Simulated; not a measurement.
Geometry relaxation of Si2H5F3 (part 1 of 2)

The run: geometry relaxation of Si2H5F3. Method and program: RKS PBE/def2-SVP.

The input holds or restrains some coordinates. It belongs to a series of runs on one base structure; here: pulled along the bonds that form and break, towards end B. Figures and captions count atoms from 1; the log counts them from 0 in places.

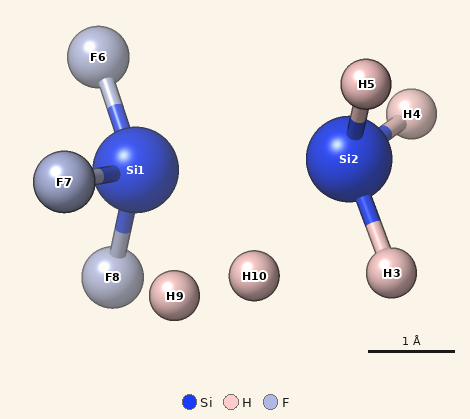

*The input geometry (ball-and-stick view, seen at a tilt; atoms are numbered from 1 in the order of the input).*

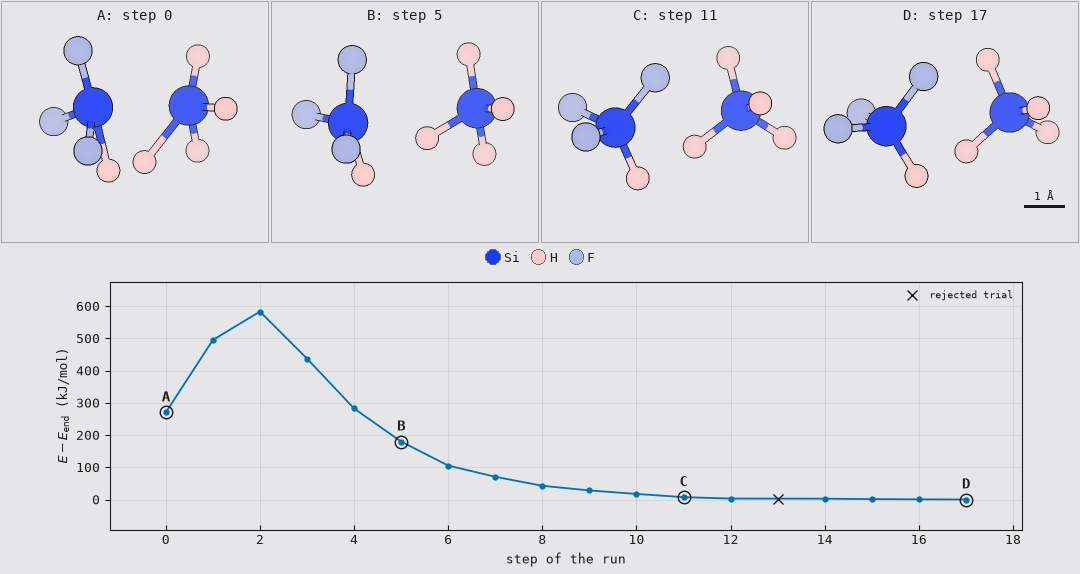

*Frames of the restrained relaxation (ball-and-stick view, seen at a tilt) above the curves, on which the letters mark them (the first geometry is step 0 here and step 1 in the log).*

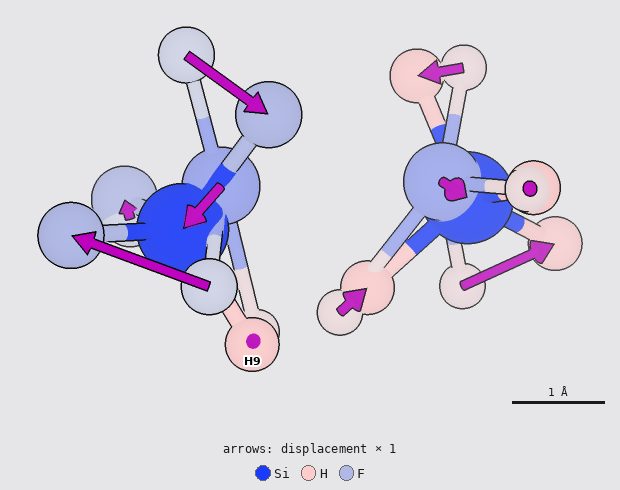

*Start (faint) and end (solid) with the displacements as pink arrows, at true length (ball-and-stick view, seen at a tilt). The two geometries are laid on each other by the best rigid fit.*

The energy falls by 270.1 kJ/mol in 17 geometry steps. Largest force component: 4.2 eV/Å at the start, 0.73 eV/Å at the end. The line search rejected the trial step at point 13 (counted from 0) and went back. The atom that moves furthest after the best rigid fit is F7 (1.61 Å). Largest moves by element: F 1.61 Å, H 1.22 Å, Si 0.66 Å. Among the contacts that change: Si2–H10 1.811 → 1.476 Å, Si1–H9 1.760 → 1.465 Å, Si2–H3 1.460 → 1.502 Å, Si1–F6 1.590 → 1.622 Å. Among the angles that change: F6–Si1–H9 178.9° → 111.4°, H3–Si2–H10 57.9° → 108.9°, F7–Si1–H9 69.8° → 111.3°. (Atoms are counted from 1 in the order of the input.)

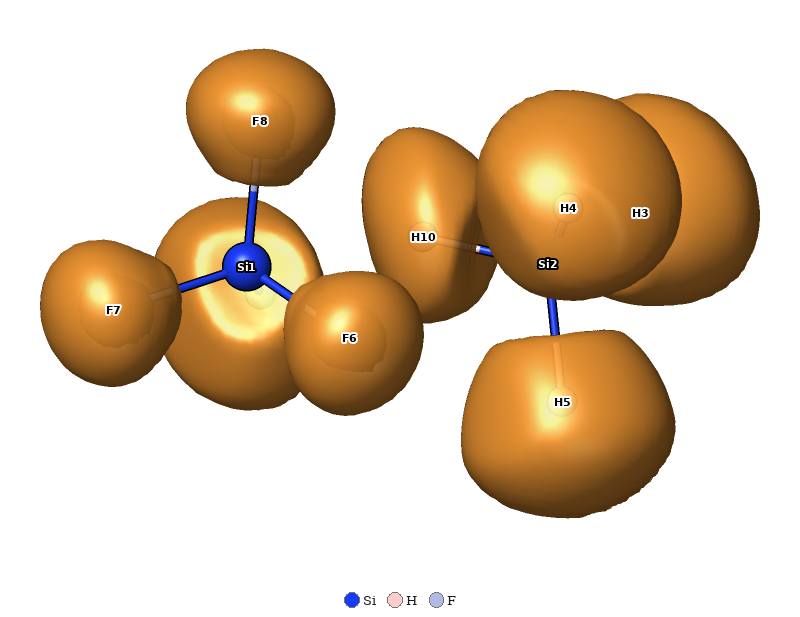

*Isosurface of the electron localisation function at 0.75 (orange), seen at a tilt. Only the valence region is drawn (cores and ρ < 0.01 e/Å³ removed).*

Values along the shortest contacts: Si1···Si2 (3.43 Å): the ELF is only about 0.05 between them. Si–F (1.62 Å): the ELF peaks at about 0.90 between the atoms.

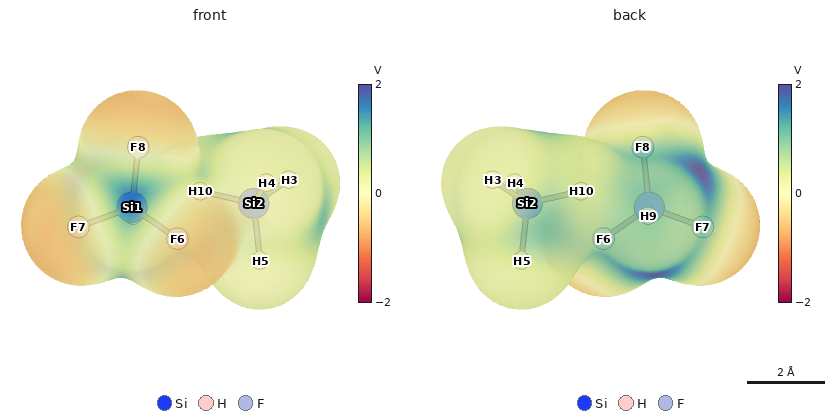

*The electrostatic potential painted on the density surface at 0.002 e/bohr³, seen at a tilt and from behind; the colour scale runs from red (negative) to blue (positive).*

The input that produced these results follows, with the program's output.

Input
```yaml
crystal:
  periodic: [false, false, false]
  atoms:
    - { symbol: Si, position_ang: [0.0, 0.0, 0.0] }
    - { symbol: Si, position_ang: [0.0, 0.0, 2.57] }
    - { symbol: H, position_ang: [-1.3148, -0.4067, 3.0574] }
    - { symbol: H, position_ang: [1.0096, -0.9353, 3.0574] }
    - { symbol: H, position_ang: [0.3052, 1.342, 3.0574] }
    - { symbol: F, position_ang: [1.4994, 0.0, -0.5295] }
    - { symbol: F, position_ang: [-0.7489, 1.2974, -0.5295] }
    - { symbol: F, position_ang: [-0.7489, -1.2974, -0.5295] }
    - { symbol: H, position_ang: [-1.6702, 0.0053, 0.555] }
    - { symbol: H, position_ang: [-1.464, 0.0047, 1.5048] }
basis:
  gaussian: { orbitals: def2-SVP }
hamiltonian:
  xc: pbe
relax:
  f_tol: 0.15
  max_steps: 25
  restrain:
    - { distance: [0, 8], at: 1.46, k: 30.0 }
    - { distance: [9, 1], at: 1.46, k: 30.0 }
    - { distance: [0, 1], at: 3.42, k: 30.0 }
    - { distance: [9, 8], at: 1.86, k: 30.0 }
output:
  orbitals: {}
```

Run as:
```bash
dft run input.yaml --threads 2 --pin off --max-ram 3072MiB --backend cpu --events-out ev --progress --plain --runs-dir out
```

The program's output
```
The last accepted step is kept in [file] (removed where the run ends without a failure and the disk answers)
Engine: dft, aarch64-unknown-linux-gnu
Functional definition: PBE
  parameter kappa = 0.804
  parameter beta = 0.06672455060314922
  exchange = pbe_x(kappa = kappa, mu = beta*pi^2/3)
  correlation = pbe_c(beta = beta)
1126 factors; their error is unknown
mean field evaluation 1: about -23957.0564 eV, gradient 4.9e1 eV
mean field evaluation 2: about -23948.3231 eV, gradient 9.2e1 eV
mean field evaluation 4: about -23960.9186 eV, gradient 2.9e0 eV
mean field evaluation 8: about -23960.9503 eV, gradient 4.6e-2 eV
mean field evaluation 16: about -23960.8598 eV, gradient 1.3e-4 eV
mean field -23960.85978692 eV, -880.5453559151 hartree, gradient 1.7e-5 eV, S^2 0.000000; 0 other end points of the search recorded, 0 dependent functions left out
the calculation of the forces begins
reference -23960.85982054 eV, -880.5453571506 hartree; 30, 30 occupied and 73, 73 virtual orbitals, 1126 factors
relax step   1: F+E_penalty+E_count = -23960.85978692 eV  Δ(F+E_penalty+E_count) = +0.000e0 eV  max|allowed force component| = 4.214e0 eV/Å  E_restraint = 25.86062815 eV  max|allowed force component, restraints' pulls added| = 2.813e1 eV/Å  Δτ_max = 0.0000 Å  (27 SCF iters, accepted)
  distance Si 0 - H 8 = 1.7600 Å
  distance H 9 - Si 1 = 1.8105 Å
  distance Si 0 - Si 1 = 2.5700 Å
  distance H 9 - H 8 = 0.9719 Å
these checks for a lower state are left out or cut short: starts, cluster_reference, orbital_swaps, neighbouring_geometries, increment
1126 factors; their error is unknown
mean field -23958.52935585 eV, -880.4597141531 hartree, gradient 2.2e-5 eV, S^2 0.000000; 0 other end points of the search recorded, 0 dependent functions left out
[... from here on the field's lines of each further geometry are left out, up to the last ...]
relax step   2: F+E_penalty+E_count = -23958.52935585 eV  Δ(F+E_penalty+E_count) = +2.330e0 eV  max|allowed force component| = 5.498e0 eV/Å  E_restraint = 11.51321000 eV  max|allowed force component, restraints' pulls added| = 1.593e1 eV/Å  Δτ_max = 0.1949 Å  (37 SCF iters, accepted)
relax step   3: F+E_penalty+E_count = -23957.61517367 eV  Δ(F+E_penalty+E_count) = +9.142e-1 eV  max|allowed force component| = 3.639e0 eV/Å  E_restraint = 3.08802958 eV  max|allowed force component, restraints' pulls added| = 8.051e0 eV/Å  Δτ_max = 0.1957 Å  (38 SCF iters, accepted)
relax step   4: F+E_penalty+E_count = -23959.12679043 eV  Δ(F+E_penalty+E_count) = -1.512e0 eV  max|allowed force component| = 2.416e0 eV/Å  E_restraint = 0.13852091 eV  max|allowed force component, restraints' pulls added| = 2.416e0 eV/Å  Δτ_max = 0.1949 Å  (34 SCF iters, accepted)
relax step   5: F+E_penalty+E_count = -23960.73165885 eV  Δ(F+E_penalty+E_count) = -1.605e0 eV  max|allowed force component| = 1.725e0 eV/Å  E_restraint = 0.02220083 eV  max|allowed force component, restraints' pulls added| = 1.945e0 eV/Å  Δτ_max = 0.1983 Å  (36 SCF iters, accepted)
relax step   6: F+E_penalty+E_count = -23961.79569421 eV  Δ(F+E_penalty+E_count) = -1.064e0 eV  max|allowed force component| = 1.190e0 eV/Å  E_restraint = 0.01799962 eV  max|allowed force component, restraints' pulls added| = 1.301e0 eV/Å  Δτ_max = 0.1928 Å  (29 SCF iters, accepted)
relax step   7: F+E_penalty+E_count = -23962.56680939 eV  Δ(F+E_penalty+E_count) = -7.711e-1 eV  max|allowed force component| = 1.048e0 eV/Å  E_restraint = 0.01871499 eV  max|allowed force component, restraints' pulls added| = 1.001e0 eV/Å  Δτ_max = 0.1950 Å  (35 SCF iters, accepted)
relax step   8: F+E_penalty+E_count = -23962.92810312 eV  Δ(F+E_penalty+E_count) = -3.613e-1 eV  max|allowed force component| = 1.047e0 eV/Å  E_restraint = 0.00766973 eV  max|allowed force component, restraints' pulls added| = 1.047e0 eV/Å  Δτ_max = 0.1961 Å  (35 SCF iters, accepted)
relax step   9: F+E_penalty+E_count = -23963.21762349 eV  Δ(F+E_penalty+E_count) = -2.895e-1 eV  max|allowed force component| = 1.367e0 eV/Å  E_restraint = 0.01430787 eV  max|allowed force component, restraints' pulls added| = 6.297e-1 eV/Å  Δτ_max = 0.2000 Å  (33 SCF iters, accepted)
relax step  10: F+E_penalty+E_count = -23963.36691365 eV  Δ(F+E_penalty+E_count) = -1.493e-1 eV  max|allowed force component| = 1.240e0 eV/Å  E_restraint = 0.01669983 eV  max|allowed force component, restraints' pulls added| = 3.218e-1 eV/Å  Δτ_max = 0.2000 Å  (33 SCF iters, accepted)
relax step  11: F+E_penalty+E_count = -23963.47935567 eV  Δ(F+E_penalty+E_count) = -1.124e-1 eV  max|allowed force component| = 1.169e0 eV/Å  E_restraint = 0.03313453 eV  max|allowed force component, restraints' pulls added| = 6.607e-1 eV/Å  Δτ_max = 0.1959 Å  (26 SCF iters, accepted)
relax step  12: F+E_penalty+E_count = -23963.58267234 eV  Δ(F+E_penalty+E_count) = -1.033e-1 eV  max|allowed force component| = 1.092e0 eV/Å  E_restraint = 0.02272848 eV  max|allowed force component, restraints' pulls added| = 4.185e-1 eV/Å  Δτ_max = 0.1999 Å  (33 SCF iters, accepted)
relax step  13: F+E_penalty+E_count = -23963.62824610 eV  Δ(F+E_penalty+E_count) = -4.557e-2 eV  max|allowed force component| = 8.942e-1 eV/Å  E_restraint = 0.01229728 eV  max|allowed force component, restraints' pulls added| = 1.067e-1 eV/Å  Δτ_max = 0.2000 Å  (33 SCF iters, accepted)
relax step  14: F+E_penalty+E_count = -23963.64533720 eV  Δ(F+E_penalty+E_count) = -1.709e-2 eV  max|allowed force component| = 8.827e-1 eV/Å  E_restraint = 0.03947915 eV  max|allowed force component, restraints' pulls added| = 6.974e-1 eV/Å  Δτ_max = 0.1972 Å  (33 SCF iters, rejected (line search))
relax step  15: F+E_penalty+E_count = -23963.63226536 eV  Δ(F+E_penalty+E_count) = -4.019e-3 eV  max|allowed force component| = 8.639e-1 eV/Å  E_restraint = 0.00650851 eV  max|allowed force component, restraints' pulls added| = 4.068e-1 eV/Å  Δτ_max = 0.0964 Å  (27 SCF iters, accepted)
relax step  16: F+E_penalty+E_count = -23963.64657646 eV  Δ(F+E_penalty+E_count) = -1.431e-2 eV  max|allowed force component| = 8.086e-1 eV/Å  E_restraint = 0.00832783 eV  max|allowed force component, restraints' pulls added| = 1.497e-1 eV/Å  Δτ_max = 0.1000 Å  (27 SCF iters, accepted)
relax step  17: F+E_penalty+E_count = -23963.65340086 eV  Δ(F+E_penalty+E_count) = -6.824e-3 eV  max|allowed force component| = 7.535e-1 eV/Å  E_restraint = 0.01318971 eV  max|allowed force component, restraints' pulls added| = 3.346e-1 eV/Å  Δτ_max = 0.1440 Å  (27 SCF iters, accepted)
the calculation of the forces begins
reference -23963.65893099 eV, -880.6482225623 hartree; 30, 30 occupied and 73, 73 virtual orbitals, 1126 factors
relax step  18: F+E_penalty+E_count = -23963.65889530 eV  Δ(F+E_penalty+E_count) = -5.494e-3 eV  max|allowed force component| = 7.276e-1 eV/Å  E_restraint = 0.00932000 eV  max|allowed force component, restraints' pulls added| = 1.113e-1 eV/Å  Δτ_max = 0.1385 Å  (27 SCF iters, accepted)
  distance Si 0 - H 8 = 1.4650 Å
  distance H 9 - Si 1 = 1.4757 Å
  distance Si 0 - Si 1 = 3.4334 Å
  distance H 9 - H 8 = 1.8731 Å
1126 factors; their error is unknown
mean field evaluation 160: about -23963.6589 eV, gradient 1.1e-1 eV
mean field -23963.65889530 eV, -880.6482212510 hartree, gradient 1.4e-5 eV, S^2 0.000000; 1 other end points of the search recorded, 0 dependent functions left out
the calculation of the forces begins
reference -23963.65893099 eV, -880.6482225623 hartree; 30, 30 occupied and 73, 73 virtual orbitals, 1126 factors
Total energy: -23963.65893099 eV, -880.6482225623 hartree
Atom 0 at    -0.422405     0.193047    -0.470450 Å, force     0.085323    -0.035548    -0.516327 eV/Å
Atom 1 at    -0.247566    -0.180789     2.938056 Å, force     0.351995    -0.048463     0.727584 eV/Å
Atom 2 at    -0.904412    -0.744004     4.165896 Å, force    -0.018989    -0.013624     0.017808 eV/Å
Atom 3 at     0.955597    -1.004051     2.591902 Å, force     0.004863    -0.012794    -0.001329 eV/Å
Atom 4 at     0.135944     1.246233     3.192384 Å, force     0.031060     0.026675     0.007785 eV/Å
Atom 5 at     0.920102     0.658807     0.312327 Å, force    -0.022960     0.017358    -0.017573 eV/Å
Atom 6 at    -0.324757     0.798460    -1.970099 Å, force     0.002701    -0.057241     0.111333 eV/Å
Atom 7 at    -0.399087    -1.420077    -0.586633 Å, force     0.008199     0.094262     0.019117 eV/Å
Atom 8 at    -1.629235     0.662386     0.214677 Å, force    -0.191022     0.223178    -0.301275 eV/Å
Atom 9 at    -1.216782    -0.200012     1.825439 Å, force    -0.251169    -0.193802    -0.047123 eV/Å
Dipole moment:    -0.221671     0.086464     0.162414 e Å
```

Trajectory as extended XYZ (Å, eV, eV/Å), 18 frames, from step=1 to step=18
```
10
Properties=species:S:1:pos:R:3:forces:R:3 step=1 energy=-23960.85979
Si    0.0000    0.0000    0.0000    1.2810   0.0089   4.2138
Si    0.0000    0.0000    2.5700    2.4935  -0.0710  -1.7375
H    -1.3148   -0.4067    3.0574   -0.8340  -0.2852   0.2598
H     1.0096   -0.9353    3.0574    0.5719  -0.5530   0.6410
H     0.3052    1.3420    3.0574    0.0476   0.7933   0.3320
F     1.4994    0.0000   -0.5295    1.0183   0.0092  -0.9122
F    -0.7489    1.2974   -0.5295   -0.1245   1.4780  -1.1289
F    -0.7489   -1.2974   -0.5295   -0.1719  -1.4662  -1.0689
H    -1.6702    0.0053    0.5550   -2.0171   0.1441   3.4904
H    -1.4640    0.0047    1.5048   -2.2648  -0.0582  -4.0896
```

The PBE/def2-SVP relaxation behind this (10 atoms in its input) took 36 s (wall time) on 2 threads of Arm Neoverse V1, with a peak memory of 0.14 GiB. The host was shared, so the time is rough. The program was a development build.
